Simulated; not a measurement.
# Run report: GaH₂Cl, molecular dynamics (part 1 of 3)

The run: molecular dynamics of GaH₂Cl. Method and program: RKS PBE/def2-SVP.

It belongs to a series of runs on one base structure; here: dynamics from the highest image of the converged band. Figures and captions count atoms from 1; the log counts them from 0 in places.

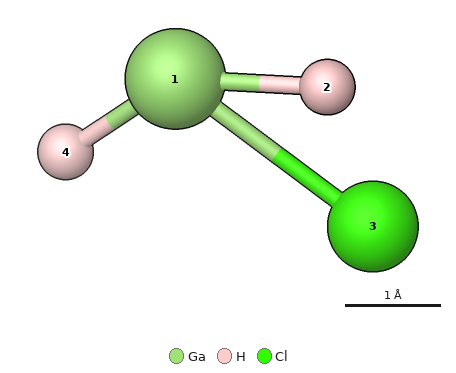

The input geometry (ball-and-stick view, seen at a tilt; atoms are numbered from 1 in the order of the input). Sticks mark near contacts. Bond lengths as drawn: Cl–Ga 2.60 Å and Ga–H 1.61 to 1.68 Å.

**Input file**
```yaml
crystal:
  periodic: [false, false, false]
  atoms:
    - { symbol: Ga, position_ang: [-0.36234, 0.0, 0.498323] }
    - { symbol: H, position_ang: [1.050114, 0.0, 1.408527] }
    - { symbol: Cl, position_ang: [2.221491, 0.0, 0.224112] }
    - { symbol: H, position_ang: [-0.951565, 0.0, -1.000761] }
basis:
  gaussian: { orbitals: def2-SVP }
hamiltonian:
  xc: pbe
md:
  timestep: 0.5
  n_steps: 200
  ensemble: nve
  temperature: 100.0
  initial_velocities: maxwell_boltzmann
  seed: 9061
```

Command:
```bash
dft run input.yaml --threads 1 --pin off --max-ram 2048MiB --backend cpu --events-out ev --progress --plain --runs-dir out
```

**The program's output**
```
Engine: dft, aarch64-unknown-linux-gnu
Functional definition: PBE
  parameter kappa = 0.804
  parameter beta = 0.06672455060314922
  exchange = pbe_x(kappa = kappa, mu = beta*pi^2/3)
  correlation = pbe_c(beta = beta)
666 factors; their error is unknown
mean field evaluation 1: about -64906.6609 eV, gradient 3.0e1 eV
mean field evaluation 2: about -64896.7075 eV, gradient 6.7e1 eV
mean field evaluation 4: about -64908.2016 eV, gradient 5.2e0 eV
mean field evaluation 8: about -64908.3100 eV, gradient 9.8e-2 eV
mean field evaluation 16: about -64908.2762 eV, gradient 5.6e-5 eV
mean field -64908.27623657 eV, -2385.3351552843 hartree, gradient 5.6e-5 eV, S^2 0.000000; 0 other end points of the search recorded, 0 dependent functions left out
the calculation of the forces begins
reference -64908.27626752 eV, -2385.3351564216 hartree; 25, 25 occupied and 35, 35 virtual orbitals, 666 factors
md step     0: t =     0.00 fs  T =   100.0 K  F+E_penalty+E_count = -64908.27623657 eV  E_kin = 0.025852 eV  conserved = -64908.25038457 eV  (26 SCF iters)
these checks for a lower state are left out or cut short: starts, cluster_reference, orbital_swaps, neighbouring_geometries, increment
666 factors; their error is unknown
mean field -64908.27614720 eV, -2385.3351519999 hartree, gradient 5.5e-5 eV, S^2 0.000000; 0 other end points of the search recorded, 0 dependent functions left out
the calculation of the forces begins
reference -64908.27617818 eV, -2385.3351531384 hartree; 25, 25 occupied and 35, 35 virtual orbitals, 666 factors
md step     1: t =     0.50 fs  T =    99.7 K  F+E_penalty+E_count = -64908.27614720 eV  E_kin = 0.025764 eV  conserved = -64908.25038312 eV  (24 SCF iters)
[... from here on the SCF iterations and repeated set-up lines of each step are left out, up to the last step ...]
md step     2: t =     1.00 fs  T =    98.9 K  F+E_penalty+E_count = -64908.27593725 eV  E_kin = 0.025557 eV  conserved = -64908.25038019 eV  (24 SCF iters)
md step     3: t =     1.50 fs  T =    97.8 K  F+E_penalty+E_count = -64908.27565233 eV  E_kin = 0.025276 eV  conserved = -64908.25037594 eV  (24 SCF iters)
md step     4: t =     2.00 fs  T =    96.7 K  F+E_penalty+E_count = -64908.27535928 eV  E_kin = 0.024989 eV  conserved = -64908.25037066 eV  (24 SCF iters)
md step     5: t =     2.50 fs  T =    95.8 K  F+E_penalty+E_count = -64908.27514117 eV  E_kin = 0.024776 eV  conserved = -64908.25036479 eV  (24 SCF iters)
md step     6: t =     3.00 fs  T =    95.7 K  F+E_penalty+E_count = -64908.27509058 eV  E_kin = 0.024732 eV  conserved = -64908.25035881 eV  (24 SCF iters)
md step     7: t =     3.50 fs  T =    96.5 K  F+E_penalty+E_count = -64908.27530172 eV  E_kin = 0.024948 eV  conserved = -64908.25035324 eV  (24 SCF iters)
md step     8: t =     4.00 fs  T =    98.7 K  F+E_penalty+E_count = -64908.27586250 eV  E_kin = 0.025514 eV  conserved = -64908.25034852 eV  (24 SCF iters)
md step     9: t =     4.50 fs  T =   102.5 K  F+E_penalty+E_count = -64908.27684734 eV  E_kin = 0.026502 eV  conserved = -64908.25034500 eV  (25 SCF iters)
md step    10: t =     5.00 fs  T =   108.2 K  F+E_penalty+E_count = -64908.27831186 eV  E_kin = 0.027969 eV  conserved = -64908.25034286 eV  (25 SCF iters)
md step    11: t =     5.50 fs  T =   115.8 K  F+E_penalty+E_count = -64908.28029006 eV  E_kin = 0.029948 eV  conserved = -64908.25034208 eV  (25 SCF iters)
md step    12: t =     6.00 fs  T =   125.5 K  F+E_penalty+E_count = -64908.28279451 eV  E_kin = 0.032452 eV  conserved = -64908.25034235 eV  (25 SCF iters)
md step    13: t =     6.50 fs  T =   137.2 K  F+E_penalty+E_count = -64908.28582001 eV  E_kin = 0.035476 eV  conserved = -64908.25034355 eV  (25 SCF iters)
md step    14: t =     7.00 fs  T =   150.9 K  F+E_penalty+E_count = -64908.28934901 eV  E_kin = 0.039004 eV  conserved = -64908.25034503 eV  (25 SCF iters)
md step    15: t =     7.50 fs  T =   166.4 K  F+E_penalty+E_count = -64908.29336031 eV  E_kin = 0.043014 eV  conserved = -64908.25034620 eV  (25 SCF iters)
md step    16: t =     8.00 fs  T =   183.7 K  F+E_penalty+E_count = -64908.29783821 eV  E_kin = 0.047492 eV  conserved = -64908.25034606 eV  (25 SCF iters)
md step    17: t =     8.50 fs  T =   202.8 K  F+E_penalty+E_count = -64908.30278411 eV  E_kin = 0.052439 eV  conserved = -64908.25034471 eV  (25 SCF iters)
md step    18: t =     9.00 fs  T =   223.9 K  F+E_penalty+E_count = -64908.30822423 eV  E_kin = 0.057883 eV  conserved = -64908.25034124 eV  (25 SCF iters)
md step    19: t =     9.50 fs  T =   247.1 K  F+E_penalty+E_count = -64908.31421840 eV  E_kin = 0.063884 eV  conserved = -64908.25033408 eV  (25 SCF iters)
md step    20: t =    10.00 fs  T =   272.9 K  F+E_penalty+E_count = -64908.32087135 eV  E_kin = 0.070546 eV  conserved = -64908.25032521 eV  (25 SCF iters)
md step    21: t =    10.50 fs  T =   301.8 K  F+E_penalty+E_count = -64908.32833030 eV  E_kin = 0.078017 eV  conserved = -64908.25031337 eV  (25 SCF iters)
md step    22: t =    11.00 fs  T =   334.6 K  F+E_penalty+E_count = -64908.33679079 eV  E_kin = 0.086492 eV  conserved = -64908.25029869 eV  (25 SCF iters)
md step    23: t =    11.50 fs  T =   372.2 K  F+E_penalty+E_count = -64908.34649364 eV  E_kin = 0.096212 eV  conserved = -64908.25028150 eV  (24 SCF iters)
md step    24: t =    12.00 fs  T =   415.7 K  F+E_penalty+E_count = -64908.35771914 eV  E_kin = 0.107457 eV  conserved = -64908.25026244 eV  (24 SCF iters)
md step    25: t =    12.50 fs  T =   466.3 K  F+E_penalty+E_count = -64908.37077733 eV  E_kin = 0.120535 eV  conserved = -64908.25024236 eV  (24 SCF iters)
md step    26: t =    13.00 fs  T =   525.2 K  F+E_penalty+E_count = -64908.38599463 eV  E_kin = 0.135772 eV  conserved = -64908.25022235 eV  (24 SCF iters)
md step    27: t =    13.50 fs  T =   593.7 K  F+E_penalty+E_count = -64908.40369760 eV  E_kin = 0.153494 eV  conserved = -64908.25020350 eV  (24 SCF iters)
md step    28: t =    14.00 fs  T =   673.1 K  F+E_penalty+E_count = -64908.42419586 eV  E_kin = 0.174009 eV  conserved = -64908.25018729 eV  (24 SCF iters)
md step    29: t =    14.50 fs  T =   764.3 K  F+E_penalty+E_count = -64908.44776415 eV  E_kin = 0.197589 eV  conserved = -64908.25017480 eV  (24 SCF iters)
md step    30: t =    15.00 fs  T =   868.3 K  F+E_penalty+E_count = -64908.47462763 eV  E_kin = 0.224461 eV  conserved = -64908.25016684 eV  (24 SCF iters)
md step    31: t =    15.50 fs  T =   985.6 K  F+E_penalty+E_count = -64908.50495124 eV  E_kin = 0.254787 eV  conserved = -64908.25016411 eV  (24 SCF iters)
md step    32: t =    16.00 fs  T =  1116.6 K  F+E_penalty+E_count = -64908.53883395 eV  E_kin = 0.288667 eV  conserved = -64908.25016679 eV  (24 SCF iters)
md step    33: t =    16.50 fs  T =  1261.5 K  F+E_penalty+E_count = -64908.57630956 eV  E_kin = 0.326135 eV  conserved = -64908.25017486 eV  (24 SCF iters)
md step    34: t =    17.00 fs  T =  1420.3 K  F+E_penalty+E_count = -64908.61735158 eV  E_kin = 0.367163 eV  conserved = -64908.25018811 eV  (24 SCF iters)
md step    35: t =    17.50 fs  T =  1592.4 K  F+E_penalty+E_count = -64908.66187995 eV  E_kin = 0.411674 eV  conserved = -64908.25020637 eV  (24 SCF iters)
md step    36: t =    18.00 fs  T =  1777.6 K  F+E_penalty+E_count = -64908.70976595 eV  E_kin = 0.459536 eV  conserved = -64908.25023025 eV  (24 SCF iters)
md step    37: t =    18.50 fs  T =  1975.0 K  F+E_penalty+E_count = -64908.76082955 eV  E_kin = 0.510569 eV  conserved = -64908.25026039 eV  (23 SCF iters)
md step    38: t =    19.00 fs  T =  2183.7 K  F+E_penalty+E_count = -64908.81483090 eV  E_kin = 0.564533 eV  conserved = -64908.25029780 eV  (23 SCF iters)
md step    39: t =    19.50 fs  T =  2402.6 K  F+E_penalty+E_count = -64908.87145522 eV  E_kin = 0.621112 eV  conserved = -64908.25034338 eV  (23 SCF iters)
md step    40: t =    20.00 fs  T =  2630.0 K  F+E_penalty+E_count = -64908.93029358 eV  E_kin = 0.679895 eV  conserved = -64908.25039858 eV  (23 SCF iters)
md step    41: t =    20.50 fs  T =  2863.8 K  F+E_penalty+E_count = -64908.99082006 eV  E_kin = 0.740357 eV  conserved = -64908.25046342 eV  (23 SCF iters)
md step    42: t =    21.00 fs  T =  3101.7 K  F+E_penalty+E_count = -64909.05238228 eV  E_kin = 0.801845 eV  conserved = -64908.25053700 eV  (23 SCF iters)
md step    43: t =    21.50 fs  T =  3340.5 K  F+E_penalty+E_count = -64909.11420486 eV  E_kin = 0.863586 eV  conserved = -64908.25061855 eV  (25 SCF iters)
md step    44: t =    22.00 fs  T =  3576.9 K  F+E_penalty+E_count = -64909.17539734 eV  E_kin = 0.924690 eV  conserved = -64908.25070731 eV  (22 SCF iters)
md step    45: t =    22.50 fs  T =  3807.0 K  F+E_penalty+E_count = -64909.23497459 eV  E_kin = 0.984178 eV  conserved = -64908.25079621 eV  (23 SCF iters)
md step    46: t =    23.00 fs  T =  4026.9 K  F+E_penalty+E_count = -64909.29191755 eV  E_kin = 1.041035 eV  conserved = -64908.25088256 eV  (23 SCF iters)
md step    47: t =    23.50 fs  T =  4232.8 K  F+E_penalty+E_count = -64909.34522329 eV  E_kin = 1.094260 eV  conserved = -64908.25096310 eV  (24 SCF iters)
md step    48: t =    24.00 fs  T =  4421.0 K  F+E_penalty+E_count = -64909.39395893 eV  E_kin = 1.142926 eV  conserved = -64908.25103302 eV  (24 SCF iters)
md step    49: t =    24.50 fs  T =  4588.6 K  F+E_penalty+E_count = -64909.43732159 eV  E_kin = 1.186232 eV  conserved = -64908.25108929 eV  (24 SCF iters)
md step    50: t =    25.00 fs  T =  4732.9 K  F+E_penalty+E_count = -64909.47468751 eV  E_kin = 1.223559 eV  conserved = -64908.25112893 eV  (24 SCF iters)
md step    51: t =    25.50 fs  T =  4852.6 K  F+E_penalty+E_count = -64909.50564985 eV  E_kin = 1.254498 eV  conserved = -64908.25115198 eV  (24 SCF iters)
md step    52: t =    26.00 fs  T =  4946.9 K  F+E_penalty+E_count = -64909.53002713 eV  E_kin = 1.278868 eV  conserved = -64908.25115920 eV  (24 SCF iters)
md step    53: t =    26.50 fs  T =  5015.9 K  F+E_penalty+E_count = -64909.54785419 eV  E_kin = 1.296702 eV  conserved = -64908.25115213 eV  (24 SCF iters)
md step    54: t =    27.00 fs  T =  5060.5 K  F+E_penalty+E_count = -64909.55936129 eV  E_kin = 1.308229 eV  conserved = -64908.25113278 eV  (24 SCF iters)
md step    55: t =    27.50 fs  T =  5082.2 K  F+E_penalty+E_count = -64909.56494334 eV  E_kin = 1.313839 eV  conserved = -64908.25110416 eV  (24 SCF iters)
md step    56: t =    28.00 fs  T =  5083.0 K  F+E_penalty+E_count = -64909.56511707 eV  E_kin = 1.314048 eV  conserved = -64908.25106929 eV  (24 SCF iters)
md step    57: t =    28.50 fs  T =  5065.2 K  F+E_penalty+E_count = -64909.56047673 eV  E_kin = 1.309445 eV  conserved = -64908.25103146 eV  (24 SCF iters)
md step    58: t =    29.00 fs  T =  5031.2 K  F+E_penalty+E_count = -64909.55165027 eV  E_kin = 1.300657 eV  conserved = -64908.25099278 eV  (24 SCF iters)
md step    59: t =    29.50 fs  T =  4983.4 K  F+E_penalty+E_count = -64909.53926359 eV  E_kin = 1.288309 eV  conserved = -64908.25095501 eV  (24 SCF iters)
md step    60: t =    30.00 fs  T =  4924.2 K  F+E_penalty+E_count = -64909.52391309 eV  E_kin = 1.272992 eV  conserved = -64908.25092118 eV  (23 SCF iters)
md step    61: t =    30.50 fs  T =  4855.5 K  F+E_penalty+E_count = -64909.50613762 eV  E_kin = 1.255248 eV  conserved = -64908.25088985 eV  (23 SCF iters)
md step    62: t =    31.00 fs  T =  4779.3 K  F+E_penalty+E_count = -64909.48641366 eV  E_kin = 1.235551 eV  conserved = -64908.25086223 eV  (23 SCF iters)
md step    63: t =    31.50 fs  T =  4697.2 K  F+E_penalty+E_count = -64909.46514854 eV  E_kin = 1.214310 eV  conserved = -64908.25083841 eV  (23 SCF iters)
md step    64: t =    32.00 fs  T =  4610.3 K  F+E_penalty+E_count = -64909.44268483 eV  E_kin = 1.191868 eV  conserved = -64908.25081726 eV  (23 SCF iters)
md step    65: t =    32.50 fs  T =  4520.0 K  F+E_penalty+E_count = -64909.41931520 eV  E_kin = 1.168517 eV  conserved = -64908.25079775 eV  (24 SCF iters)
md step    66: t =    33.00 fs  T =  4427.2 K  F+E_penalty+E_count = -64909.39530142 eV  E_kin = 1.144523 eV  conserved = -64908.25077816 eV  (23 SCF iters)
md step    67: t =    33.50 fs  T =  4332.9 K  F+E_penalty+E_count = -64909.37089972 eV  E_kin = 1.120144 eV  conserved = -64908.25075554 eV  (24 SCF iters)
md step    68: t =    34.00 fs  T =  4238.2 K  F+E_penalty+E_count = -64909.34639588 eV  E_kin = 1.095666 eV  conserved = -64908.25073030 eV  (24 SCF iters)
md step    69: t =    34.50 fs  T =  4144.5 K  F+E_penalty+E_count = -64909.32212702 eV  E_kin = 1.071427 eV  conserved = -64908.25069985 eV  (24 SCF iters)
md step    70: t =    35.00 fs  T =  4053.3 K  F+E_penalty+E_count = -64909.29850975 eV  E_kin = 1.047847 eV  conserved = -64908.25066272 eV  (24 SCF iters)
md step    71: t =    35.50 fs  T =  3966.6 K  F+E_penalty+E_count = -64909.27605918 eV  E_kin = 1.025440 eV  conserved = -64908.25061879 eV  (24 SCF iters)
md step    72: t =    36.00 fs  T =  3886.8 K  F+E_penalty+E_count = -64909.25539501 eV  E_kin = 1.004826 eV  conserved = -64908.25056859 eV  (24 SCF iters)
md step    73: t =    36.50 fs  T =  3816.8 K  F+E_penalty+E_count = -64909.23723297 eV  E_kin = 0.986719 eV  conserved = -64908.25051382 eV  (24 SCF iters)
md step    74: t =    37.00 fs  T =  3759.5 K  F+E_penalty+E_count = -64909.22235848 eV  E_kin = 0.971901 eV  conserved = -64908.25045727 eV  (23 SCF iters)
md step    75: t =    37.50 fs  T =  3718.0 K  F+E_penalty+E_count = -64909.21158229 eV  E_kin = 0.961179 eV  conserved = -64908.25040343 eV  (23 SCF iters)
md step    76: t =    38.00 fs  T =  3695.3 K  F+E_penalty+E_count = -64909.20567592 eV  E_kin = 0.955319 eV  conserved = -64908.25035737 eV  (23 SCF iters)
md step    77: t =    38.50 fs  T =  3694.0 K  F+E_penalty+E_count = -64909.20529686 eV  E_kin = 0.954973 eV  conserved = -64908.25032436 eV  (23 SCF iters)
md step    78: t =    39.00 fs  T =  3715.8 K  F+E_penalty+E_count = -64909.21091287 eV  E_kin = 0.960604 eV  conserved = -64908.25030867 eV  (23 SCF iters)
md step    79: t =    39.50 fs  T =  3761.5 K  F+E_penalty+E_count = -64909.22273684 eV  E_kin = 0.972424 eV  conserved = -64908.25031274 eV  (23 SCF iters)
md step    80: t =    40.00 fs  T =  3830.8 K  F+E_penalty+E_count = -64909.24068811 eV  E_kin = 0.990349 eV  conserved = -64908.25033913 eV  (24 SCF iters)
md step    81: t =    40.50 fs  T =  3922.3 K  F+E_penalty+E_count = -64909.26437879 eV  E_kin = 1.013994 eV  conserved = -64908.25038496 eV  (24 SCF iters)
md step    82: t =    41.00 fs  T =  4033.3 K  F+E_penalty+E_count = -64909.29314638 eV  E_kin = 1.042700 eV  conserved = -64908.25044606 eV  (24 SCF iters)
md step    83: t =    41.50 fs  T =  4160.6 K  F+E_penalty+E_count = -64909.32611341 eV  E_kin = 1.075597 eV  conserved = -64908.25051675 eV  (23 SCF iters)
md step    84: t =    42.00 fs  T =  4300.1 K  F+E_penalty+E_count = -64909.36226628 eV  E_kin = 1.111674 eV  conserved = -64908.25059277 eV  (22 SCF iters)
md step    85: t =    42.50 fs  T =  4447.8 K  F+E_penalty+E_count = -64909.40052778 eV  E_kin = 1.149858 eV  conserved = -64908.25067026 eV  (22 SCF iters)
md step    86: t =    43.00 fs  T =  4599.5 K  F+E_penalty+E_count = -64909.43981294 eV  E_kin = 1.189068 eV  conserved = -64908.25074484 eV  (24 SCF iters)
md step    87: t =    43.50 fs  T =  4751.1 K  F+E_penalty+E_count = -64909.47906416 eV  E_kin = 1.228247 eV  conserved = -64908.25081743 eV  (22 SCF iters)
md step    88: t =    44.00 fs  T =  4898.5 K  F+E_penalty+E_count = -64909.51724647 eV  E_kin = 1.266357 eV  conserved = -64908.25088902 eV  (21 SCF iters)
md step    89: t =    44.50 fs  T =  5037.8 K  F+E_penalty+E_count = -64909.55333023 eV  E_kin = 1.302370 eV  conserved = -64908.25096009 eV  (23 SCF iters)
md step    90: t =    45.00 fs  T =  5165.0 K  F+E_penalty+E_count = -64909.58627673 eV  E_kin = 1.335246 eV  conserved = -64908.25103098 eV  (23 SCF iters)
md step    91: t =    45.50 fs  T =  5276.0 K  F+E_penalty+E_count = -64909.61503980 eV  E_kin = 1.363940 eV  conserved = -64908.25109949 eV  (22 SCF iters)
md step    92: t =    46.00 fs  T =  5366.8 K  F+E_penalty+E_count = -64909.63859779 eV  E_kin = 1.387435 eV  conserved = -64908.25116310 eV  (23 SCF iters)
md step    93: t =    46.50 fs  T =  5434.0 K  F+E_penalty+E_count = -64909.65600602 eV  E_kin = 1.404789 eV  conserved = -64908.25121718 eV  (23 SCF iters)
md step    94: t =    47.00 fs  T =  5474.3 K  F+E_penalty+E_count = -64909.66646820 eV  E_kin = 1.415211 eV  conserved = -64908.25125742 eV  (23 SCF iters)
md step    95: t =    47.50 fs  T =  5485.5 K  F+E_penalty+E_count = -64909.66940497 eV  E_kin = 1.418124 eV  conserved = -64908.25128137 eV  (23 SCF iters)
md step    96: t =    48.00 fs  T =  5466.6 K  F+E_penalty+E_count = -64909.66450131 eV  E_kin = 1.413213 eV  conserved = -64908.25128788 eV  (23 SCF iters)
md step    97: t =    48.50 fs  T =  5417.2 K  F+E_penalty+E_count = -64909.65172662 eV  E_kin = 1.400449 eV  conserved = -64908.25127734 eV  (23 SCF iters)
md step    98: t =    49.00 fs  T =  5338.4 K  F+E_penalty+E_count = -64909.63132527 eV  E_kin = 1.380073 eV  conserved = -64908.25125246 eV  (23 SCF iters)
md step    99: t =    49.50 fs  T =  5231.9 K  F+E_penalty+E_count = -64909.60377774 eV  E_kin = 1.352562 eV  conserved = -64908.25121620 eV  (23 SCF iters)
md step   100: t =    50.00 fs  T =  5100.5 K  F+E_penalty+E_count = -64909.56974867 eV  E_kin = 1.318576 eV  conserved = -64908.25117282 eV  (23 SCF iters)
md step   101: t =    50.50 fs  T =  4947.0 K  F+E_penalty+E_count = -64909.53002735 eV  E_kin = 1.278901 eV  conserved = -64908.25112656 eV  (23 SCF iters)
md step   102: t =    51.00 fs  T =  4774.8 K  F+E_penalty+E_count = -64909.48546924 eV  E_kin = 1.234391 eV  conserved = -64908.25107814 eV  (23 SCF iters)
md step   103: t =    51.50 fs  T =  4587.4 K  F+E_penalty+E_count = -64909.43695520 eV  E_kin = 1.185924 eV  conserved = -64908.25103112 eV  (24 SCF iters)
md step   104: t =    52.00 fs  T =  4387.9 K  F+E_penalty+E_count = -64909.38535057 eV  E_kin = 1.134364 eV  conserved = -64908.25098608 eV  (23 SCF iters)
md step   105: t =    52.50 fs  T =  4179.7 K  F+E_penalty+E_count = -64909.33148852 eV  E_kin = 1.080545 eV  conserved = -64908.25094326 eV  (23 SCF iters)
md step   106: t =    53.00 fs  T =  3965.9 K  F+E_penalty+E_count = -64909.27616721 eV  E_kin = 1.025265 eV  conserved = -64908.25090215 eV  (23 SCF iters)
md step   107: t =    53.50 fs  T =  3749.4 K  F+E_penalty+E_count = -64909.22016323 eV  E_kin = 0.969303 eV  conserved = -64908.25086049 eV  (24 SCF iters)
md step   108: t =    54.00 fs  T =  3533.4 K  F+E_penalty+E_count = -64909.16426343 eV  E_kin = 0.913448 eV  conserved = -64908.25081548 eV  (24 SCF iters)
```

Time and hardware: the PBE/def2-SVP dynamics run behind this (4 atoms in its input) needed 3.3 min on one thread of Arm Neoverse V1, with a peak memory of 0.099 GiB. The host was shared, so the time is rough. The program was a development build.
